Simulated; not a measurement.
# Lattice dynamics of Li(110) slab, 3 layers

Task: relax Li(110) slab, 3 layers, then find its harmonic phonons.

Calculated with an electronic-structure code; DFT PBE, scalar-relativistic, plane waves, PAW; PAW set soft_1.

**1. The starting structure**

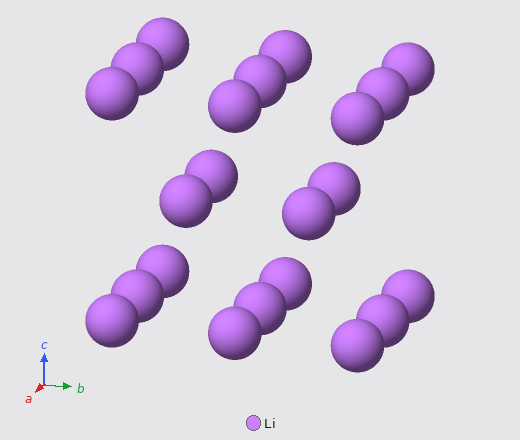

Start, viewed slightly off an axis; lithium purple. 2×2×1 cells are drawn. Some periodic images of atoms are drawn too.

The cell holds 3 atoms: 3 Li. Cell: a = 3.022 Å, b = 3.022 Å, c = 17.936 Å, α = 90.0°, β = 90.0°, γ = 70.5°. Vacuum lies along c.

**2. Relaxation**

The cell and atoms are relaxed, since residual forces and stress would shift the frequencies.

The program solves this slab on a cell height of its own, 33.7 Å, in place of the one typed.

Input file input.yaml:

```yaml
crystal:
  lattice:
    - [1.745, 2.4678, 0.0]
    - [-1.745, 2.4678, 0.0]
    - [0.0, 0.0, 17.93561]
  atoms:
    - { symbol: Li, position: [0.0, 0.0, 0.362408] }
    - { symbol: Li, position: [0.5, 0.5, 0.5] }
    - { symbol: Li, position: [0.0, 0.0, 0.637592] }
  periodic: [true, true, false]
kpoints:
  mp_grid: { grid: [14, 14, 1] }
hamiltonian:
  xc: pbe
  pseudopotentials: { kind: paw, paw: { folder: soft_1 } }
scf:
  occupations: { method: gaussian, width: 0.1 }
output:
  forces: true
  stress: true
  eigenvalues: true
relax:
  adjacent_minimum: "off"
  f_tol: 0.005
  max_steps: 80
  cell: { stress_2d_tol: 0.02 }
```

Run with:

```
dft run input.yaml --threads 4 --pin off --max-ram 16384MiB --backend cpu --events-out ev --progress --plain --runs-dir out
```

Numbers of over 12 decimals in the logs are rounded to 6 here.

The log of the run:

```text
Warning: crystal.periodic: the lattice vector that does not repeat stood 0.000° off the slab's normal, 17.936 Å along it as the deck builds it. The run solves the slab on a vector along the normal, 33.671 Å long, with every atom where it was (on the deck's vector they left 13.00 Å outside them, and the widest stretch free of ions among them is 2.47 Å). A fractional position that the run reports is one of the run's ce [...]
crystal.periodic: the lattice vector that does not repeat stood 0.000° off the slab's normal, 17.936 Å along it as the deck builds it. The run solves the slab on a vector along the normal, 33.671 Å long, with every atom where it was (on the deck's vector they left 13.00 Å outside them, and the widest stretch free of ions among them is 2.47 Å). A fractional position that the run reports is one of the run's cell, which [...]
Engine: dft, aarch64-unknown-linux-gnu
Pseudopotentials: kind: paw
Pseudopotential: Li, paw, valence charge 3, recommended cutoff 420 eV (normal), soft_1/Li.paw
Functional definition: PBE
  parameter kappa = 0.804
  parameter beta = 0.066725
  exchange = pbe_x(kappa = kappa, mu = beta*pi^2/3)
  correlation = pbe_c(beta = beta)
Crystal: 3 atoms, lattice volume = 289.997 Å³
Basis set: ecut = 420 eV, 5597 PW (Γ), exchange–correlation on 48×48×480 points (8 copies of the dense FFT grid, shifted against one another)
Bands: 9, of which v1, the nominal top of the filled ones, is band 5 counted from 1 (4 counted from 0)
Symmetry: 8 space group operations
Space group: Cmmm (ITA 65), of the structure as read, at distance tolerance 6.6e-5 Å
k-points: 57 of 196
Non-local potential: Li, projectors of the file, l = 0: 3, l = 1: 2, l = 2: 1
PAW form: soft (Blöchl's): semilocal exchange-correlation on the pseudo side does not see the compensation charge
PAW one-centre angular grid: Li, 110 points (default); XC on 96 Gauss nodes
Initial density: superposition of atomic densities (neutral atoms: chi_scale 0, normalization atom)
Initial wavefunctions: pseudopotential atomic-orbital guess
Functional: x = pbe(κ = 0.804, μ = 0.219515), c = pbe(β = 0.066725)
SCF iter   1: F=—  HF=-614.140191 eV  |F-HF|=—  |Δ(HF+E_count)|=         —  Δρ=7.91e-3  dr2=3.51e0  ethr=3.10e-3  ⟨swp⟩=11.3  Hψ=6205  notcnv=0
preconditioner: auto → LDOS  [metal: Δε(μ)=0.006 eV  Ē_g=4.600 eV  σ=0.100 eV  W_gap=0.03  n_scr=16 (ndim 8)  ℏωp=3.8 eV  f_vac=0.662  D(μ)=1.82/eV (n_scr^D=10)  β→1.0]
SCF iter   2: F=—  HF=-613.463864 eV  |F-HF|=—  |Δ(HF+E_count)|=   6.76e-1  Δρ=3.60e-3  dr2=1.18e-1  ethr=3.10e-3  ⟨swp⟩=3.2  Hψ=1442  notcnv=0  defer=15
SCF iter   3: F=—  HF=-613.525081 eV  |F-HF|=—  |Δ(HF+E_count)|=   6.12e-2  Δρ=7.05e-4  dr2=1.36e-2  ethr=1.31e-3  ⟨swp⟩=2.6  Hψ=830  notcnv=0  defer=15
SCF iter   4: F=—  HF=-613.525454 eV  |F-HF|=—  |Δ(HF+E_count)|=   3.73e-4  Δρ=2.24e-4  dr2=1.04e-3  ethr=1.51e-4  ⟨swp⟩=1.5  Hψ=618  notcnv=0  defer=15
SCF iter   5: F=—  HF=-613.525552 eV  |F-HF|=—  |Δ(HF+E_count)|=   9.74e-5  Δρ=6.53e-5  dr2=1.33e-4  ethr=1.16e-5  ⟨swp⟩=1.6  Hψ=598  notcnv=0  defer=15
SCF iter   6: F=—  HF=-613.525553 eV  |F-HF|=—  |Δ(HF+E_count)|=   1.32e-6  Δρ=2.58e-5  dr2=2.19e-5  ethr=1.48e-6  ⟨swp⟩=1.5  Hψ=559  notcnv=0  defer=15
SCF iter   7: F=—  HF=-613.525550 eV  |F-HF|=—  |Δ(HF+E_count)|=   2.67e-6  Δρ=4.24e-6  dr2=2.34e-7  ethr=2.43e-7  ⟨swp⟩=1.5  Hψ=571  notcnv=0  defer=15
iter 8 did not close the SCF: its close was put off until two iterations running show no level that it waits for move by more than its bar (scf_convergence_deferred on its scf_iter line)
SCF iter   8: F=-613.525550 eV  HF=-613.525550 eV  |F-HF|=2.08e-9  |Δ(HF+E_count)|=   2.68e-7  Δρ=6.86e-7  dr2=1.43e-8  ethr=1.11e-9  ⟨swp⟩=9.9  Hψ=3196  notcnv=0
iter 9 did not close the SCF: its close was put off until two iterations running show no level that it waits for move by more than its bar (scf_convergence_deferred on its scf_iter line)
SCF iter   9: F=-613.525550 eV  HF=-613.525550 eV  |F-HF|=3.08e-11  |Δ(HF+E_count)|=   4.61e-9  Δρ=1.04e-7  dr2=5.65e-10  ethr=1.59e-10  ⟨swp⟩=2.0  Hψ=1361  notcnv=0
SCF iter  10: F=-613.525550 eV  HF=-613.525550 eV  |F-HF|=1.23e-11  |Δ(HF+E_count)|=  4.12e-10  Δρ=9.21e-9  dr2=7.38e-13  ethr=6.27e-12  ⟨swp⟩=1.0  Hψ=1251  notcnv=0
SCF 1 converged in 10 iterations: F = -613.525550 eV  dr2 = 7.38e-13
  greatest PAW one-centre occupation: 1.000 electrons in one spin orbital (limit 2), on the Li atom at site 2 (counted from 0), in its partial waves of l = 0
relax step   1: F+E_penalty+E_count = -613.52555049 eV  Δ(F+E_penalty+E_count) = +0.000e0 eV  max|allowed force component| = 1.080e-1 eV/Å  Δτ_max = 0.0000 Å  P = -0.309 N/m  Ω = 289.997 Å³  fix = [c, alpha, beta]  reactions: c +0.000 N/m  (10 SCF iters, dr2 threshold 1.00e-7 eV, accepted)
Crystal: 3 atoms, lattice volume = 289.497 Å³
Basis set: ecut = 420 eV, 5589 PW (Γ), exchange–correlation on 48×48×480 points (8 copies of the dense FFT grid, shifted against one another)
Initial density: handed on by an earlier stage of this run
Initial wavefunctions: those handed on with the density
iter 1 solved again at ethr=2.33e-3 eV; its pass at ethr=3.10e-3 eV (dr2=2.10e-1 eV) is discarded
SCF iter   1: F=—  HF=-613.571371 eV  |F-HF|=—  |Δ(HF+E_count)|=         —  Δρ=2.23e-3  dr2=2.03e-1  ethr=2.33e-3  ⟨swp⟩=1.0  Hψ=5107  notcnv=0
preconditioner: auto → LDOS  [metal: Δε(μ)=0.038 eV  Ē_g=4.149 eV  σ=0.100 eV  W_gap=0.21  n_scr=16 (ndim 8)  ℏωp=3.8 eV  f_vac=0.698  D(μ)=1.53/eV (n_scr^D=10)  β→1.0]
SCF iter   2: F=—  HF=-613.543476 eV  |F-HF|=—  |Δ(HF+E_count)|=   2.79e-2  Δρ=8.72e-4  dr2=7.67e-3  ethr=2.26e-3  ⟨swp⟩=2.0  Hψ=740  notcnv=0
SCF iter   3: F=—  HF=-613.545211 eV  |F-HF|=—  |Δ(HF+E_count)|=   1.73e-3  Δρ=1.79e-4  dr2=4.78e-4  ethr=8.52e-5  ⟨swp⟩=1.9  Hψ=841  notcnv=0  defer=3
SCF iter   4: F=—  HF=-613.545233 eV  |F-HF|=—  |Δ(HF+E_count)|=   2.22e-5  Δρ=3.27e-5  dr2=5.11e-6  ethr=5.31e-6  ⟨swp⟩=1.5  Hψ=534  notcnv=0  defer=3
SCF iter   5: F=—  HF=-613.545230 eV  |F-HF|=—  |Δ(HF+E_count)|=   2.83e-6  Δρ=5.65e-6  dr2=2.34e-7  ethr=3.33e-9  ⟨swp⟩=9.5  Hψ=3012  notcnv=0
iter 6 did not close the SCF: its close was put off until two iterations running show no level that it waits for move by more than its bar (scf_convergence_deferred on its scf_iter line)
SCF iter   6: F=-613.545230 eV  HF=-613.545230 eV  |F-HF|=5.72e-9  |Δ(HF+E_count)|=   1.92e-7  Δρ=9.42e-7  dr2=1.40e-8  ethr=2.60e-9  ⟨swp⟩=3.0  Hψ=1910  notcnv=0
SCF iter   7: F=-613.545230 eV  HF=-613.545230 eV  |F-HF|=3.88e-10  |Δ(HF+E_count)|=   8.82e-9  Δρ=2.34e-7  dr2=1.63e-9  ethr=1.56e-10  ⟨swp⟩=1.3  Hψ=1386  notcnv=0
[...]
preconditioner: auto → LDOS  [metal: Δε(μ)=0.089 eV  Ē_g=4.075 eV  σ=0.100 eV  W_gap=0.47  n_scr=16 (ndim 8)  ℏωp=3.8 eV  f_vac=0.696  D(μ)=1.68/eV (n_scr^D=10)  β→1.0]
SCF iter   2: F=—  HF=-613.545640 eV  |F-HF|=—  |Δ(HF+E_count)|=   4.40e-4  Δρ=1.08e-4  dr2=7.90e-5  ethr=3.64e-5  ⟨swp⟩=1.1  Hψ=521  notcnv=0
SCF iter   3: F=—  HF=-613.545672 eV  |F-HF|=—  |Δ(HF+E_count)|=   3.20e-5  Δρ=2.38e-5  dr2=7.06e-6  ethr=8.78e-7  ⟨swp⟩=1.8  Hψ=580  notcnv=0
SCF iter   4: F=—  HF=-613.545673 eV  |F-HF|=—  |Δ(HF+E_count)|=   7.62e-7  Δρ=4.70e-6  dr2=1.34e-7  ethr=7.85e-8  ⟨swp⟩=1.4  Hψ=539  notcnv=0
SCF iter   5: F=-613.545673 eV  HF=-613.545673 eV  |F-HF|=6.39e-9  |Δ(HF+E_count)|=   6.92e-8  Δρ=7.14e-7  dr2=3.46e-9  ethr=7.51e-10  ⟨swp⟩=6.9  Hψ=2635  notcnv=0
SCF 3 converged in 5 iterations: F = -613.545673 eV  dr2 = 3.46e-9
relax step   3: F+E_penalty+E_count = -613.54567276 eV  Δ(F+E_penalty+E_count) = -4.426e-4 eV  max|allowed force component| = 4.089e-3 eV/Å  Δτ_max = 0.0173 Å  P = -0.066 N/m  Ω = 288.863 Å³  energy of the carried Pulay correction = +2.209e-6 eV  fix = [c, alpha, beta]  reactions: c +0.000 N/m  (5 SCF iters, dr2 threshold 6.76e-8 eV, accepted)
[...]
relax step   4: F+E_penalty+E_count = -613.54685163 eV  Δ(F+E_penalty+E_count) = -1.179e-3 eV  max|allowed force component| = 1.216e-4 eV/Å  Δτ_max = 0.0193 Å  P = -0.002 N/m  Ω = 286.168 Å³  energy of the carried Pulay correction = +7.488e-6 eV  fix = [c, alpha, beta]  reactions: c +0.000 N/m  (6 SCF iters, dr2 threshold 3.17e-8 eV, accepted)
[...]
relax step   5: F+E_penalty+E_count = -613.54841035 eV  Δ(F+E_penalty+E_count) = -1.559e-3 eV  max|allowed force component| = 2.960e-3 eV/Å  Δτ_max = 0.0239 Å  P = +0.081 N/m  Ω = 282.191 Å³  energy of the carried Pulay correction = +1.537e-5 eV  fix = [c, alpha, beta]  reactions: c +0.000 N/m  (6 SCF iters, dr2 threshold 8.98e-9 eV, accepted)
[...]
relax step   6: F+E_penalty+E_count = -613.54987703 eV  Δ(F+E_penalty+E_count) = -1.467e-3 eV  max|allowed force component| = 6.116e-3 eV/Å  Δτ_max = 0.0343 Å  P = +0.227 N/m  Ω = 277.351 Å³  energy of the carried Pulay correction = +2.512e-5 eV  fix = [c, alpha, beta]  reactions: c +0.000 N/m  (6 SCF iters, dr2 threshold 5.59e-8 eV, accepted)
[...]
relax step   7: F+E_penalty+E_count = -613.55071376 eV  Δ(F+E_penalty+E_count) = -8.367e-4 eV  max|allowed force component| = 4.032e-3 eV/Å  Δτ_max = 0.0105 Å  P = -0.097 N/m  Ω = 283.714 Å³  energy of the carried Pulay correction = +1.234e-5 eV  fix = [c, alpha, beta]  reactions: c -0.000 N/m  (5 SCF iters, dr2 threshold 7.98e-8 eV, accepted)
[...]
relax step   8: F+E_penalty+E_count = -613.55089817 eV  Δ(F+E_penalty+E_count) = -1.844e-4 eV  max|allowed force component| = 1.164e-3 eV/Å  Δτ_max = 0.0017 Å  P = -0.019 N/m  Ω = 282.169 Å³  energy of the carried Pulay correction = +1.542e-5 eV  fix = [c, alpha, beta]  reactions: c -0.000 N/m  (5 SCF iters, dr2 threshold 1.26e-8 eV, accepted)
[...]
relax step   9: F+E_penalty+E_count = -613.55090686 eV  Δ(F+E_penalty+E_count) = -8.689e-6 eV  max|allowed force component| = 8.855e-6 eV/Å  Δτ_max = 0.0011 Å  P = +0.000 N/m  Ω = 281.799 Å³  energy of the carried Pulay correction = +1.616e-5 eV  fix = [c, alpha, beta]  reactions: c +0.000 N/m  (5 SCF iters, dr2 threshold 5.08e-10 eV, accepted)
Initial wavefunctions: pseudopotential atomic-orbital guess (no wavefunctions were taken with the density)
iter 1 solved again at ethr=1.01e-7 eV; its pass at ethr=3.10e-3 eV (dr2=9.05e-6 eV) is discarded
SCF iter   1: F=—  HF=-613.550406 eV  |F-HF|=—  |Δ(HF+E_count)|=         —  Δρ=4.01e-5  dr2=2.55e-7  ethr=1.01e-7  ⟨swp⟩=3.8  Hψ=6364  notcnv=0
preconditioner: auto → LDOS  [metal: Δε(μ)=0.027 eV  Ē_g=4.075 eV  σ=0.100 eV  W_gap=0.15  n_scr=16 (ndim 8)  ℏωp=3.8 eV  f_vac=0.691  D(μ)=1.90/eV (n_scr^D=10)  β→1.0]
SCF iter   2: F=—  HF=-613.550893 eV  |F-HF|=—  |Δ(HF+E_count)|=   4.87e-4  Δρ=2.25e-6  dr2=1.15e-7  ethr=2.83e-9  ⟨swp⟩=3.4  Hψ=877  notcnv=0
SCF iter   3: F=—  HF=-613.550891 eV  |F-HF|=—  |Δ(HF+E_count)|=   2.32e-6  Δρ=1.76e-6  dr2=1.98e-8  ethr=1.28e-9  ⟨swp⟩=1.2  Hψ=523  notcnv=0
SCF iter   4: F=—  HF=-613.550893 eV  |F-HF|=—  |Δ(HF+E_count)|=   2.31e-6  Δρ=1.77e-7  dr2=5.35e-10  ethr=2.20e-10  ⟨swp⟩=1.6  Hψ=559  notcnv=0
SCF iter   5: F=—  HF=-613.550893 eV  |F-HF|=—  |Δ(HF+E_count)|=   1.94e-8  Δρ=4.75e-8  dr2=1.77e-11  ethr=5.95e-12  ⟨swp⟩=1.8  Hψ=597  notcnv=0
SCF iter   6: F=-613.550893 eV  HF=-613.550893 eV  |F-HF|=1.60e-11  |Δ(HF+E_count)|=   3.25e-9  Δρ=6.63e-9  dr2=7.28e-13  ethr=1.00e-12  ⟨swp⟩=8.1  Hψ=2697  notcnv=0
SCF 10 converged in 6 iterations: F = -613.550893 eV  dr2 = 7.28e-13
relax step  10: F+E_penalty+E_count = -613.55089324 eV  Δ(F+E_penalty+E_count) = +1.363e-5 eV  max|allowed force component| = 4.978e-6 eV/Å  Δτ_max = 0.0000 Å  P = +0.000 N/m  Ω = 281.799 Å³  fix = [c, alpha, beta]  reactions: c +0.000 N/m  stress off target by 1.21e-3 N/m on what of the cell is left free  SCF on the basis re-selected at this cell (its energy is not comparable with the rows above)  (6 SCF iters)
basis re-selected at this cell: Δ(F+E_penalty+E_count) = +1.363e-5 eV, ΔP = +0.000 N/m vs the last step (what re-selecting the basis moved, of the pressure what is left beyond the Pulay correction that the steps carried, after the strain that the cell walked since its last selection, with what the two solves' SCF thresholds leave and, on support functions, any second-order correction that the steps lacked; it is no m [...]
SCF converged after 6 iterations
Free energy (F): -613.550893 eV
Harris-Foulkes:  -613.550893 eV  (|F-HF|=1.60e-11)
Internal energy: -613.541396 eV  (E = F + TS)
E sigma→0 (E₀):  -613.546144 eV
Entropy (-TS):   -0.009498 eV (-3.166 meV/atom)
Fermi energy:    -3.335479 eV
--- Per-component energies (eV) ---
  E_band       = -314.369630
  E_kinetic    = 46.518361
  E_local      = -5793.100092  (includes V_loc(G=0)·N_el)
  E_nonlocal   = -59.453464
  E_hartree    = 2787.296739
  E_xc         = -24.121270
  E_vxc        = -31.095368  (∫ρ·V_xc dr)
  E_paw        = -71.988819  (= ΣΔE_a)
  E_vpaw       = -51.833330  (= ΣTr[D̂ρ^β])
  E_aug_tail   = 0.000774  (compensation charges beyond the density's cutoff)
  E_ewald      = 2501.306374
  E_smearing   = -0.009498  (= −TS)
  E_closure    = -0.000000  (closes the sum)
  Σ components = -613.550893   (vs F -613.550893, Δ=0.00e0)
--- Forces (eV/Å), atoms counted from 1 ---
  atom   1  Li    -0.00000000    -0.00000000    -0.00000498
  atom   2  Li     0.00000000    -0.00000000     0.00000000
  atom   3  Li     0.00000000     0.00000000     0.00000498
  max |Σ_I F_I| component: 6.31e-30 eV/Å
--- 2D stress c σ (N/m, compression-positive) ---
       -0.000269       0.000000       0.000000
        0.000000       0.001214       0.000000
        0.000000       0.000000       0.000000
  P = ½ c Tr σ = 0.0005 N/m
--- Band table (eV; the first three rows and the last of 57) ---
  k-point 0: bands = ["-50.2384", "-50.2382", "-49.8019", "-6.6230", "-5.5907", "-3.9661", "-2.9778", "-0.4339", "-0.1919"]
  k-point 1: bands = ["-50.2380", "-50.2378", "-49.8014", "-6.5481", "-5.5147", "-3.8826", "-2.8780", "-0.3450", "-0.0925"]
  k-point 2: bands = ["-50.2367", "-50.2365", "-49.8001", "-6.3233", "-5.2877", "-3.6352", "-2.5789", "-0.0846", "0.2056"]
  k-point 56: bands = ["-50.2257", "-50.2255", "-49.7890", "-3.2452", "-2.0444", "-0.5327", "0.0511", "0.2140", "1.5572"]
--- Relaxed structure (9 steps of the walk, 9 accepted, 1 SCFs on fresh bases) ---
  F+E_penalty+E_count = -613.55089324 eV   max|allowed force component| = 4.978e-6 eV/Å   (the final SCF, on the basis selected at the relaxed cell)
  cell:  # Å, volume = 281.7995 Å³
    - [1.632994, 2.562520, 0]
    - [-1.632994, 2.562520, 0]
    - [0, 0, 33.671186]
  atoms:
    - { symbol: Li, position: [0, 0, 0.196140] }
    - { symbol: Li, position: [0.500000, 0.500000, 0.266335] }
    - { symbol: Li, position: [0, 0, 0.336530] }
```

Run time: 28 s. Hardware: 4 threads of Arm Neoverse V1, shared host; peak memory 0.6 GiB; 1.8 min of CPU time.

Relaxation path:

```
step  energy less that of the first step (eV)  largest force component (eV/Å)  volume (Å³)
   1                                   0.0000                          0.1080       290.00
   2                                  -0.0197                          0.0111       289.50
   3                                  -0.0201                          0.0041       288.86
   4                                  -0.0213                          0.0001       286.17
   5                                  -0.0229                          0.0030       282.19
   6                                  -0.0243                          0.0061       277.35
   7                                  -0.0252                          0.0040       283.71
   8                                  -0.0253                          0.0012       282.17
   9                                  -0.0254                          0.0000       281.80
 10*                                  -0.0253                          0.0000       281.80
```

Relaxation steps marked * repeat the geometry before them on a plane-wave basis chosen anew for their cell, so energy and pressure can jump there.

The run keeps the 8 symmetry operations that it works with, so distortions that break them were not tested.

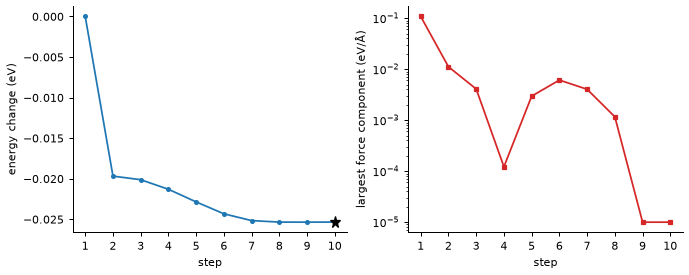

Energy and largest force along the relaxation. Stars mark steps on a basis chosen anew.

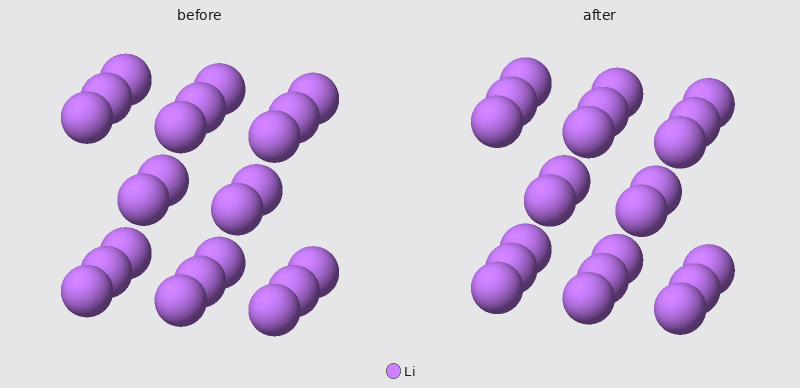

The structure before and after the relaxation, drawn at the same scale.

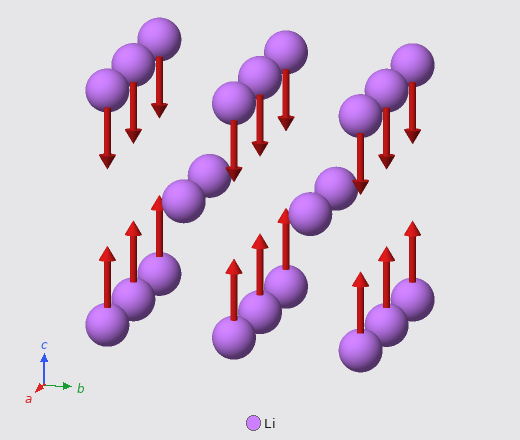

Displacements in the relaxation, exaggerated, measured against the changing cell; the longest in the cell stands for 0.10 Å. 2×2×1 cells are drawn. Some periodic images of atoms are drawn too.

```
cell as run  before  after  change
      a (Å)   3.022  3.039  +0.5 %
      b (Å)   3.022  3.039  +0.5 %
      γ (°)   70.53  65.02  -7.8 %
```

The atoms that moved most (Å, along periodic axes as changes of fractional coordinates times the final cell, across vacuum about the mean position):

```
atom     dx     dy      dz  length
 Li1  0.000  0.000   0.104   0.104
 Li3  0.000  0.000  -0.104   0.104
```

Final coordinates:

```xyz
3
Lattice="1.6330 2.5625 0.0000 -1.6330 2.5625 0.0000 0.0000 0.0000 33.6712" Properties=species:S:1:pos:R:3
Li    0.0000    0.0000    6.6043
Li    0.0000    2.5625    8.9678
Li    0.0000    0.0000   11.3314
```

Numbers from this step:

| Quantity | Value |
| --- | --- |
| gap on the k-mesh | 0 eV |
| area per atom | 2.79 Å² |

The cell grew by 0.5 % in its periodic edges. First to last step the energy falls by 0.025 eV, across changes of basis; the largest move, 0.10 Å, is that of Li1 and 1 other atom alike.

(Part 1 of 2 ends here.)

[Logs are printed without paths, hosts, clocks, repeated set-up lines and the standing remarks that a program may print on its own settings, such as how far it seeks lower states.]

[Hosts, paths, dates, database ids (printed as entryN), source tags and the programs' standing remarks are cut or masked in the printed files.]
